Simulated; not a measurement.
## Run report: ZrH$_{3}$BrO$_{2}$F$_{2}$, molecular dynamics (part 1 of 4)

System: ZrH$_{3}$BrO$_{2}$F$_{2}$.
Method: RKS PBE/def2-SVP.

It belongs to a series of runs on one base structure; here: dynamics from the highest image of the converged band. Figures and captions count atoms from 1; the log counts them from 0 in places.

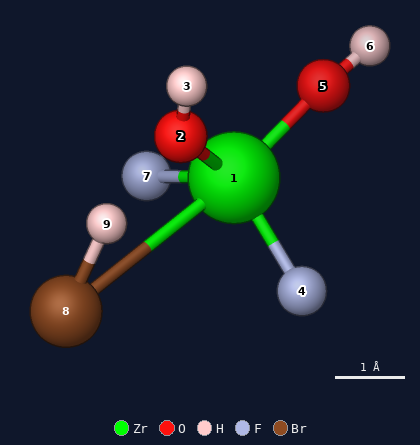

Figure 1. The input geometry (ball-and-stick view, seen at a tilt; atoms are numbered from 1 in the order of the input). Sticks mark near contacts.

Results in brief:

```json
{"quantity": "outcome", "value": "finished"}
{"quantity": "mean temperature over the second half", "value": "52 K"}
{"quantity": "trajectory", "value": "200 steps, 100 fs"}
{"quantity": "ensemble", "value": "nve"}
{"quantity": "temperature in the input", "value": "100.0 K"}
{"quantity": "time step", "value": "0.5 fs"}
{"quantity": "potential energy (last step)", "value": "−80876.5022 eV"}
{"quantity": "mean-field energy (last step)", "value": "−80876.5022 eV"}
{"quantity": "largest force (length of the vector) (last step)", "value": "1.004 eV/Å"}
{"quantity": "hardware", "value": "4 threads of Arm Neoverse V1, 24 GiB of memory available, shared host"}
{"quantity": "wall time", "value": "6.4 min (CPU time 24 min)"}
{"quantity": "peak memory", "value": "0.2 GiB"}
```

Remarks:

So short a trajectory is not equilibrated.

Input file:
```yaml
crystal:
  periodic: [false, false, false]
  atoms:
    - { symbol: Zr, position_ang: [-0.10063, -0.128028, -0.02178] }
    - { symbol: O, position_ang: [-0.190153, -0.260884, 1.971506] }
    - { symbol: H, position_ang: [-0.627845, 0.168985, 2.724919] }
    - { symbol: F, position_ang: [1.628983, 0.382822, -0.678443] }
    - { symbol: O, position_ang: [-1.260063, 1.3263, -0.462563] }
    - { symbol: H, position_ang: [-1.808887, 2.014917, -0.862714] }
    - { symbol: F, position_ang: [-0.838283, -1.656819, -0.917771] }
    - { symbol: Br, position_ang: [1.763128, -2.558818, 1.525297] }
    - { symbol: H, position_ang: [0.863549, -1.549778, 2.147547] }
basis:
  gaussian: { orbitals: def2-SVP }
hamiltonian:
  xc: pbe
md:
  timestep: 0.5
  n_steps: 200
  ensemble: nve
  temperature: 100.0
  initial_velocities: maxwell_boltzmann
  seed: 2792
```

Launch command:
```bash
dft run input.yaml --threads 4 --pin off --max-ram 5120MiB --backend cpu --events-out ev --progress --plain --runs-dir out
```

Log:
```
Engine: dft, aarch64-unknown-linux-gnu
Functional definition: PBE
  parameter kappa = 0.804
  parameter beta = 0.06672455060314922
  exchange = pbe_x(kappa = kappa, mu = beta*pi^2/3)
  correlation = pbe_c(beta = beta)
1379 factors; their error is unknown
mean field evaluation 1: about -80861.7697 eV, gradient 9.4e1 eV
mean field evaluation 2: about -80693.2285 eV, gradient 2.9e2 eV
mean field evaluation 4: about -80875.1907 eV, gradient 2.8e1 eV
mean field evaluation 8: about -80876.6224 eV, gradient 4.0e-1 eV
mean field evaluation 16: about -80876.5394 eV, gradient 1.3e-3 eV
mean field -80876.53939232 eV, -2972.1580025804 hartree, gradient 2.2e-5 eV, S^2 0.000000; 0 other end points of the search recorded, 0 dependent functions left out
the calculation of the forces begins
reference -80876.53947395 eV, -2972.1580055802 hartree; 42, 42 occupied and 92, 92 virtual orbitals, 1379 factors
md step     0: t =     0.00 fs  T =   100.0 K  F+E_penalty+E_count = -80876.53939232 eV  E_kin = 0.090482 eV  conserved = -80876.44891032 eV  (31 SCF iters)
these checks for a lower state are left out or cut short: starts, cluster_reference, orbital_swaps, neighbouring_geometries, increment
1379 factors; their error is unknown
mean field -80876.53673869 eV, -2972.1579050611 hartree, gradient 1.5e-5 eV, S^2 0.000000; 0 other end points of the search recorded, 0 dependent functions left out
the calculation of the forces begins
reference -80876.53682030 eV, -2972.1579080603 hartree; 42, 42 occupied and 92, 92 virtual orbitals, 1379 factors
md step     1: t =     0.50 fs  T =    97.2 K  F+E_penalty+E_count = -80876.53673869 eV  E_kin = 0.087912 eV  conserved = -80876.44882691 eV  (30 SCF iters)
[... from here on the SCF iterations and repeated set-up lines of each step are left out, up to the last step ...]
md step     2: t =     1.00 fs  T =    89.8 K  F+E_penalty+E_count = -80876.52986026 eV  E_kin = 0.081255 eV  conserved = -80876.44860542 eV  (30 SCF iters)
md step     3: t =     1.50 fs  T =    81.6 K  F+E_penalty+E_count = -80876.52218825 eV  E_kin = 0.073829 eV  conserved = -80876.44835924 eV  (29 SCF iters)
md step     4: t =     2.00 fs  T =    76.6 K  F+E_penalty+E_count = -80876.51751554 eV  E_kin = 0.069293 eV  conserved = -80876.44822298 eV  (30 SCF iters)
md step     5: t =     2.50 fs  T =    77.0 K  F+E_penalty+E_count = -80876.51794043 eV  E_kin = 0.069669 eV  conserved = -80876.44827118 eV  (29 SCF iters)
md step     6: t =     3.00 fs  T =    82.1 K  F+E_penalty+E_count = -80876.52273252 eV  E_kin = 0.074262 eV  conserved = -80876.44847080 eV  (30 SCF iters)
md step     7: t =     3.50 fs  T =    88.5 K  F+E_penalty+E_count = -80876.52882294 eV  E_kin = 0.080115 eV  conserved = -80876.44870811 eV  (29 SCF iters)
md step     8: t =     4.00 fs  T =    92.5 K  F+E_penalty+E_count = -80876.53253159 eV  E_kin = 0.083669 eV  conserved = -80876.44886258 eV  (29 SCF iters)
md step     9: t =     4.50 fs  T =    91.3 K  F+E_penalty+E_count = -80876.53143579 eV  E_kin = 0.082569 eV  conserved = -80876.44886697 eV  (30 SCF iters)
md step    10: t =     5.00 fs  T =    84.8 K  F+E_penalty+E_count = -80876.52544506 eV  E_kin = 0.076719 eV  conserved = -80876.44872574 eV  (30 SCF iters)
md step    11: t =     5.50 fs  T =    75.4 K  F+E_penalty+E_count = -80876.51675157 eV  E_kin = 0.068247 eV  conserved = -80876.44850418 eV  (29 SCF iters)
md step    12: t =     6.00 fs  T =    66.9 K  F+E_penalty+E_count = -80876.50880423 eV  E_kin = 0.060501 eV  conserved = -80876.44830311 eV  (30 SCF iters)
md step    13: t =     6.50 fs  T =    62.4 K  F+E_penalty+E_count = -80876.50472427 eV  E_kin = 0.056505 eV  conserved = -80876.44821942 eV  (30 SCF iters)
md step    14: t =     7.00 fs  T =    63.5 K  F+E_penalty+E_count = -80876.50579979 eV  E_kin = 0.057501 eV  conserved = -80876.44829918 eV  (30 SCF iters)
md step    15: t =     7.50 fs  T =    68.8 K  F+E_penalty+E_count = -80876.51078610 eV  E_kin = 0.062278 eV  conserved = -80876.44850808 eV  (29 SCF iters)
md step    16: t =     8.00 fs  T =    74.8 K  F+E_penalty+E_count = -80876.51644943 eV  E_kin = 0.067706 eV  conserved = -80876.44874367 eV  (30 SCF iters)
md step    17: t =     8.50 fs  T =    77.7 K  F+E_penalty+E_count = -80876.51915591 eV  E_kin = 0.070270 eV  conserved = -80876.44888592 eV  (30 SCF iters)
md step    18: t =     9.00 fs  T =    75.0 K  F+E_penalty+E_count = -80876.51672747 eV  E_kin = 0.067870 eV  conserved = -80876.44885776 eV  (30 SCF iters)
md step    19: t =     9.50 fs  T =    67.4 K  F+E_penalty+E_count = -80876.50962423 eV  E_kin = 0.060957 eV  conserved = -80876.44866746 eV  (30 SCF iters)
md step    20: t =    10.00 fs  T =    57.9 K  F+E_penalty+E_count = -80876.50079722 eV  E_kin = 0.052385 eV  conserved = -80876.44841264 eV  (32 SCF iters)
md step    21: t =    10.50 fs  T =    50.8 K  F+E_penalty+E_count = -80876.49417385 eV  E_kin = 0.045941 eV  conserved = -80876.44823261 eV  (30 SCF iters)
md step    22: t =    11.00 fs  T =    49.0 K  F+E_penalty+E_count = -80876.49252700 eV  E_kin = 0.044301 eV  conserved = -80876.44822555 eV  (29 SCF iters)
md step    23: t =    11.50 fs  T =    52.6 K  F+E_penalty+E_count = -80876.49597919 eV  E_kin = 0.047592 eV  conserved = -80876.44838683 eV  (30 SCF iters)
md step    24: t =    12.00 fs  T =    59.1 K  F+E_penalty+E_count = -80876.50205635 eV  E_kin = 0.053437 eV  conserved = -80876.44861949 eV  (29 SCF iters)
md step    25: t =    12.50 fs  T =    64.5 K  F+E_penalty+E_count = -80876.50715021 eV  E_kin = 0.058348 eV  conserved = -80876.44880228 eV  (30 SCF iters)
md step    26: t =    13.00 fs  T =    65.8 K  F+E_penalty+E_count = -80876.50838980 eV  E_kin = 0.059535 eV  conserved = -80876.44885468 eV  (30 SCF iters)
md step    27: t =    13.50 fs  T =    62.1 K  F+E_penalty+E_count = -80876.50492417 eV  E_kin = 0.056163 eV  conserved = -80876.44876166 eV  (30 SCF iters)
md step    28: t =    14.00 fs  T =    54.8 K  F+E_penalty+E_count = -80876.49818698 eV  E_kin = 0.049620 eV  conserved = -80876.44856742 eV  (30 SCF iters)
md step    29: t =    14.50 fs  T =    47.4 K  F+E_penalty+E_count = -80876.49120471 eV  E_kin = 0.042847 eV  conserved = -80876.44835757 eV  (30 SCF iters)
md step    30: t =    15.00 fs  T =    43.1 K  F+E_penalty+E_count = -80876.48724123 eV  E_kin = 0.039011 eV  conserved = -80876.44823034 eV  (31 SCF iters)
md step    31: t =    15.50 fs  T =    44.2 K  F+E_penalty+E_count = -80876.48825847 eV  E_kin = 0.040004 eV  conserved = -80876.44825455 eV  (30 SCF iters)
md step    32: t =    16.00 fs  T =    50.2 K  F+E_penalty+E_count = -80876.49386606 eV  E_kin = 0.045438 eV  conserved = -80876.44842801 eV  (30 SCF iters)
md step    33: t =    16.50 fs  T =    58.3 K  F+E_penalty+E_count = -80876.50137662 eV  E_kin = 0.052707 eV  conserved = -80876.44866929 eV  (30 SCF iters)
md step    34: t =    17.00 fs  T =    64.3 K  F+E_penalty+E_count = -80876.50707413 eV  E_kin = 0.058219 eV  conserved = -80876.44885559 eV  (29 SCF iters)
md step    35: t =    17.50 fs  T =    65.5 K  F+E_penalty+E_count = -80876.50810848 eV  E_kin = 0.059222 eV  conserved = -80876.44888686 eV  (29 SCF iters)
md step    36: t =    18.00 fs  T =    61.1 K  F+E_penalty+E_count = -80876.50402816 eV  E_kin = 0.055286 eV  conserved = -80876.44874168 eV  (29 SCF iters)
md step    37: t =    18.50 fs  T =    53.7 K  F+E_penalty+E_count = -80876.49709218 eV  E_kin = 0.048596 eV  conserved = -80876.44849578 eV  (30 SCF iters)
md step    38: t =    19.00 fs  T =    47.3 K  F+E_penalty+E_count = -80876.49109316 eV  E_kin = 0.042808 eV  conserved = -80876.44828557 eV  (30 SCF iters)
md step    39: t =    19.50 fs  T =    45.4 K  F+E_penalty+E_count = -80876.48926887 eV  E_kin = 0.041041 eV  conserved = -80876.44822759 eV  (30 SCF iters)
md step    40: t =    20.00 fs  T =    48.8 K  F+E_penalty+E_count = -80876.49252567 eV  E_kin = 0.044180 eV  conserved = -80876.44834548 eV  (30 SCF iters)
md step    41: t =    20.50 fs  T =    55.8 K  F+E_penalty+E_count = -80876.49906116 eV  E_kin = 0.050498 eV  conserved = -80876.44856290 eV  (31 SCF iters)
md step    42: t =    21.00 fs  T =    62.7 K  F+E_penalty+E_count = -80876.50550444 eV  E_kin = 0.056742 eV  conserved = -80876.44876267 eV  (32 SCF iters)
md step    43: t =    21.50 fs  T =    66.2 K  F+E_penalty+E_count = -80876.50871603 eV  E_kin = 0.059861 eV  conserved = -80876.44885469 eV  (30 SCF iters)
md step    44: t =    22.00 fs  T =    64.6 K  F+E_penalty+E_count = -80876.50721481 eV  E_kin = 0.058407 eV  conserved = -80876.44880792 eV  (30 SCF iters)
md step    45: t =    22.50 fs  T =    58.6 K  F+E_penalty+E_count = -80876.50170210 eV  E_kin = 0.053054 eV  conserved = -80876.44864762 eV  (30 SCF iters)
md step    46: t =    23.00 fs  T =    51.1 K  F+E_penalty+E_count = -80876.49467530 eV  E_kin = 0.046234 eV  conserved = -80876.44844176 eV  (31 SCF iters)
md step    47: t =    23.50 fs  T =    45.4 K  F+E_penalty+E_count = -80876.48934345 eV  E_kin = 0.041061 eV  conserved = -80876.44828195 eV  (31 SCF iters)
md step    48: t =    24.00 fs  T =    44.1 K  F+E_penalty+E_count = -80876.48818023 eV  E_kin = 0.039930 eV  conserved = -80876.44824989 eV  (30 SCF iters)
md step    49: t =    24.50 fs  T =    47.8 K  F+E_penalty+E_count = -80876.49166490 eV  E_kin = 0.043292 eV  conserved = -80876.44837303 eV  (30 SCF iters)
md step    50: t =    25.00 fs  T =    54.5 K  F+E_penalty+E_count = -80876.49788382 eV  E_kin = 0.049285 eV  conserved = -80876.44859848 eV  (30 SCF iters)
md step    51: t =    25.50 fs  T =    60.3 K  F+E_penalty+E_count = -80876.50336625 eV  E_kin = 0.054554 eV  conserved = -80876.44881222 eV  (30 SCF iters)
md step    52: t =    26.00 fs  T =    61.8 K  F+E_penalty+E_count = -80876.50484429 eV  E_kin = 0.055946 eV  conserved = -80876.44889852 eV  (30 SCF iters)
md step    53: t =    26.50 fs  T =    57.7 K  F+E_penalty+E_count = -80876.50102531 eV  E_kin = 0.052220 eV  conserved = -80876.44880540 eV  (30 SCF iters)
md step    54: t =    27.00 fs  T =    49.5 K  F+E_penalty+E_count = -80876.49337233 eV  E_kin = 0.044793 eV  conserved = -80876.44857979 eV  (30 SCF iters)
md step    55: t =    27.50 fs  T =    40.9 K  F+E_penalty+E_count = -80876.48536898 eV  E_kin = 0.037022 eV  conserved = -80876.44834696 eV  (30 SCF iters)
md step    56: t =    28.00 fs  T =    35.8 K  F+E_penalty+E_count = -80876.48060166 eV  E_kin = 0.032365 eV  conserved = -80876.44823662 eV  (30 SCF iters)
md step    57: t =    28.50 fs  T =    35.9 K  F+E_penalty+E_count = -80876.48078089 eV  E_kin = 0.032479 eV  conserved = -80876.44830176 eV  (30 SCF iters)
md step    58: t =    29.00 fs  T =    40.3 K  F+E_penalty+E_count = -80876.48492090 eV  E_kin = 0.036429 eV  conserved = -80876.44849145 eV  (30 SCF iters)
md step    59: t =    29.50 fs  T =    45.7 K  F+E_penalty+E_count = -80876.49008749 eV  E_kin = 0.041391 eV  conserved = -80876.44869660 eV  (30 SCF iters)
md step    60: t =    30.00 fs  T =    48.9 K  F+E_penalty+E_count = -80876.49305980 eV  E_kin = 0.044240 eV  conserved = -80876.44881991 eV  (29 SCF iters)
md step    61: t =    30.50 fs  T =    47.6 K  F+E_penalty+E_count = -80876.49186227 eV  E_kin = 0.043047 eV  conserved = -80876.44881571 eV  (30 SCF iters)
md step    62: t =    31.00 fs  T =    41.8 K  F+E_penalty+E_count = -80876.48652005 eV  E_kin = 0.037827 eV  conserved = -80876.44869257 eV  (31 SCF iters)
md step    63: t =    31.50 fs  T =    33.6 K  F+E_penalty+E_count = -80876.47894626 eV  E_kin = 0.030445 eV  conserved = -80876.44850134 eV  (31 SCF iters)
md step    64: t =    32.00 fs  T =    26.3 K  F+E_penalty+E_count = -80876.47212780 eV  E_kin = 0.023806 eV  conserved = -80876.44832229 eV  (32 SCF iters)
md step    65: t =    32.50 fs  T =    22.8 K  F+E_penalty+E_count = -80876.46884649 eV  E_kin = 0.020605 eV  conserved = -80876.44824122 eV  (31 SCF iters)
md step    66: t =    33.00 fs  T =    24.4 K  F+E_penalty+E_count = -80876.47034259 eV  E_kin = 0.022033 eV  conserved = -80876.44830921 eV  (30 SCF iters)
md step    67: t =    33.50 fs  T =    29.9 K  F+E_penalty+E_count = -80876.47554992 eV  E_kin = 0.027045 eV  conserved = -80876.44850471 eV  (30 SCF iters)
md step    68: t =    34.00 fs  T =    36.2 K  F+E_penalty+E_count = -80876.48145623 eV  E_kin = 0.032724 eV  conserved = -80876.44873232 eV  (31 SCF iters)
md step    69: t =    34.50 fs  T =    39.5 K  F+E_penalty+E_count = -80876.48458237 eV  E_kin = 0.035713 eV  conserved = -80876.44886956 eV  (29 SCF iters)
md step    70: t =    35.00 fs  T =    37.6 K  F+E_penalty+E_count = -80876.48285756 eV  E_kin = 0.034021 eV  conserved = -80876.44883684 eV  (29 SCF iters)
md step    71: t =    35.50 fs  T =    31.1 K  F+E_penalty+E_count = -80876.47682622 eV  E_kin = 0.028179 eV  conserved = -80876.44864727 eV  (29 SCF iters)
md step    72: t =    36.00 fs  T =    23.2 K  F+E_penalty+E_count = -80876.46942289 eV  E_kin = 0.021016 eV  conserved = -80876.44840683 eV  (30 SCF iters)
md step    73: t =    36.50 fs  T =    17.8 K  F+E_penalty+E_count = -80876.46434932 eV  E_kin = 0.016097 eV  conserved = -80876.44825192 eV  (31 SCF iters)
md step    74: t =    37.00 fs  T =    17.4 K  F+E_penalty+E_count = -80876.46399920 eV  E_kin = 0.015736 eV  conserved = -80876.44826292 eV  (24 SCF iters)
md step    75: t =    37.50 fs  T =    21.9 K  F+E_penalty+E_count = -80876.46822416 eV  E_kin = 0.019806 eV  conserved = -80876.44841776 eV  (31 SCF iters)
md step    76: t =    38.00 fs  T =    28.8 K  F+E_penalty+E_count = -80876.47463882 eV  E_kin = 0.026019 eV  conserved = -80876.44862022 eV  (30 SCF iters)
md step    77: t =    38.50 fs  T =    34.6 K  F+E_penalty+E_count = -80876.48006922 eV  E_kin = 0.031300 eV  conserved = -80876.44876953 eV  (30 SCF iters)
md step    78: t =    39.00 fs  T =    36.8 K  F+E_penalty+E_count = -80876.48213037 eV  E_kin = 0.033323 eV  conserved = -80876.44880759 eV  (30 SCF iters)
md step    79: t =    39.50 fs  T =    34.7 K  F+E_penalty+E_count = -80876.48017105 eV  E_kin = 0.031442 eV  conserved = -80876.44872881 eV  (30 SCF iters)
md step    80: t =    40.00 fs  T =    29.7 K  F+E_penalty+E_count = -80876.47539622 eV  E_kin = 0.026828 eV  conserved = -80876.44856801 eV  (30 SCF iters)
md step    81: t =    40.50 fs  T =    24.2 K  F+E_penalty+E_count = -80876.47031583 eV  E_kin = 0.021926 eV  conserved = -80876.44838949 eV  (31 SCF iters)
md step    82: t =    41.00 fs  T =    21.5 K  F+E_penalty+E_count = -80876.46770906 eV  E_kin = 0.019436 eV  conserved = -80876.44827321 eV  (31 SCF iters)
md step    83: t =    41.50 fs  T =    23.3 K  F+E_penalty+E_count = -80876.46936366 eV  E_kin = 0.021079 eV  conserved = -80876.44828472 eV  (31 SCF iters)
md step    84: t =    42.00 fs  T =    29.4 K  F+E_penalty+E_count = -80876.47507863 eV  E_kin = 0.026644 eV  conserved = -80876.44843427 eV  (30 SCF iters)
md step    85: t =    42.50 fs  T =    37.4 K  F+E_penalty+E_count = -80876.48254038 eV  E_kin = 0.033884 eV  conserved = -80876.44865593 eV  (30 SCF iters)
md step    86: t =    43.00 fs  T =    43.7 K  F+E_penalty+E_count = -80876.48835867 eV  E_kin = 0.039525 eV  conserved = -80876.44883342 eV  (32 SCF iters)
md step    87: t =    43.50 fs  T =    45.3 K  F+E_penalty+E_count = -80876.48984843 eV  E_kin = 0.040983 eV  conserved = -80876.44886505 eV  (29 SCF iters)
md step    88: t =    44.00 fs  T =    41.8 K  F+E_penalty+E_count = -80876.48656951 eV  E_kin = 0.037842 eV  conserved = -80876.44872801 eV  (30 SCF iters)
md step    89: t =    44.50 fs  T =    35.5 K  F+E_penalty+E_count = -80876.48065389 eV  E_kin = 0.032155 eV  conserved = -80876.44849930 eV  (30 SCF iters)
md step    90: t =    45.00 fs  T =    30.2 K  F+E_penalty+E_count = -80876.47562039 eV  E_kin = 0.027308 eV  conserved = -80876.44831208 eV  (31 SCF iters)
md step    91: t =    45.50 fs  T =    28.8 K  F+E_penalty+E_count = -80876.47435302 eV  E_kin = 0.026084 eV  conserved = -80876.44826938 eV  (30 SCF iters)
md step    92: t =    46.00 fs  T =    32.2 K  F+E_penalty+E_count = -80876.47753128 eV  E_kin = 0.029152 eV  conserved = -80876.44837973 eV  (30 SCF iters)
md step    93: t =    46.50 fs  T =    38.6 K  F+E_penalty+E_count = -80876.48347120 eV  E_kin = 0.034905 eV  conserved = -80876.44856577 eV  (29 SCF iters)
md step    94: t =    47.00 fs  T =    44.8 K  F+E_penalty+E_count = -80876.48927641 eV  E_kin = 0.040549 eV  conserved = -80876.44872710 eV  (29 SCF iters)
md step    95: t =    47.50 fs  T =    48.2 K  F+E_penalty+E_count = -80876.49238234 eV  E_kin = 0.043584 eV  conserved = -80876.44879785 eV  (30 SCF iters)
md step    96: t =    48.00 fs  T =    47.4 K  F+E_penalty+E_count = -80876.49162218 eV  E_kin = 0.042861 eV  conserved = -80876.44876153 eV  (30 SCF iters)
md step    97: t =    48.50 fs  T =    43.0 K  F+E_penalty+E_count = -80876.48752978 eV  E_kin = 0.038890 eV  conserved = -80876.44863932 eV  (30 SCF iters)
md step    98: t =    49.00 fs  T =    37.1 K  F+E_penalty+E_count = -80876.48201759 eV  E_kin = 0.033540 eV  conserved = -80876.44847756 eV  (31 SCF iters)
md step    99: t =    49.50 fs  T =    32.4 K  F+E_penalty+E_count = -80876.47762223 eV  E_kin = 0.029281 eV  conserved = -80876.44834109 eV  (30 SCF iters)
md step   100: t =    50.00 fs  T =    31.1 K  F+E_penalty+E_count = -80876.47646263 eV  E_kin = 0.028165 eV  conserved = -80876.44829747 eV  (31 SCF iters)
md step   101: t =    50.50 fs  T =    34.1 K  F+E_penalty+E_count = -80876.47919272 eV  E_kin = 0.030809 eV  conserved = -80876.44838328 eV  (30 SCF iters)
md step   102: t =    51.00 fs  T =    39.7 K  F+E_penalty+E_count = -80876.48447049 eV  E_kin = 0.035901 eV  conserved = -80876.44856960 eV  (30 SCF iters)
```
